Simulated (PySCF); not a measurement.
C₅H₁₀AlCl, SMILES C[C@@H]1CC[CH2][Al]1[Cl], singlet, geometry in Å:

```xyz
17

C      2.2613    -0.2505    -0.1799
C      0.8864    -0.3600     0.4880
C     -0.2212    -0.7276    -0.5164
C     -1.6080    -0.5357     0.1156
C     -1.8222     0.9303     0.5344
Al     0.0148     1.3021     1.2359
Cl     0.7901     2.8423     2.2989
H      2.2490     0.4955    -0.9736
H      2.5598    -1.2051    -0.6158
H      3.0177     0.0433     0.5467
H      0.9480    -1.1808     1.2194
H     -0.1150    -1.7591    -0.8654
H     -0.1456    -0.0726    -1.3897
H     -1.6719    -1.1752     1.0004
H     -2.3788    -0.8645    -0.5870
H     -2.6720     1.0090     1.2195
H     -2.0995     1.5206    -0.3477
```

GIAO shifts, PBE0/pcSseg-1, PySCF, at a GFN2-xTB geometry (no frequency check), against HCl for ³⁵Cl and AlH₄⁻ for ²⁷Al computed at the same level (Cl: the usual scale starts at aqueous chloride instead; ²⁷Al: the usual scale starts at aqueous Al³⁺ instead). Gas phase, fully decoupled, line heights follow the number of nuclei, widths are arbitrary (no quadrupolar broadening); values of one conformer, averaged over methyl-type rotors and exact or near symmetry; other conformers aren't averaged in.

Which ³⁵Cl signals does it give?

1 signal.


```
δ (ppm)  nuclei  atoms
   47.9       1    Cl7
```

Which ²⁷Al signals does it give?

1 signal.


| δ (ppm) | nuclei | atoms |
| --- | --- | --- |
| 183.3 | 1 | Al6 |

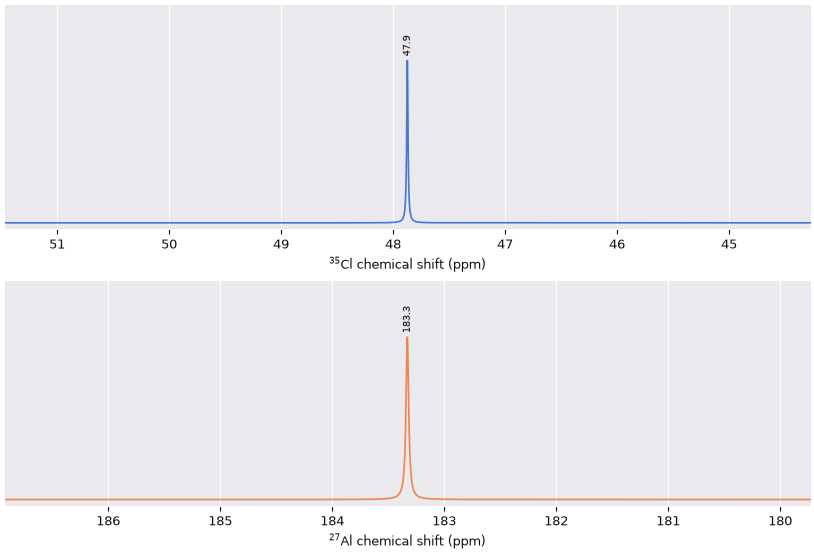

Known limits of this run: the tight-binding geometry is rougher than a DFT one and adds to the error.

The PBE0/pcSseg-1 NMR shielding run behind this (17 atoms in its input) took 26 s on one thread of Arm Neoverse V1, with a peak memory of 0.99 GiB. The host was shared, so the time is rough.
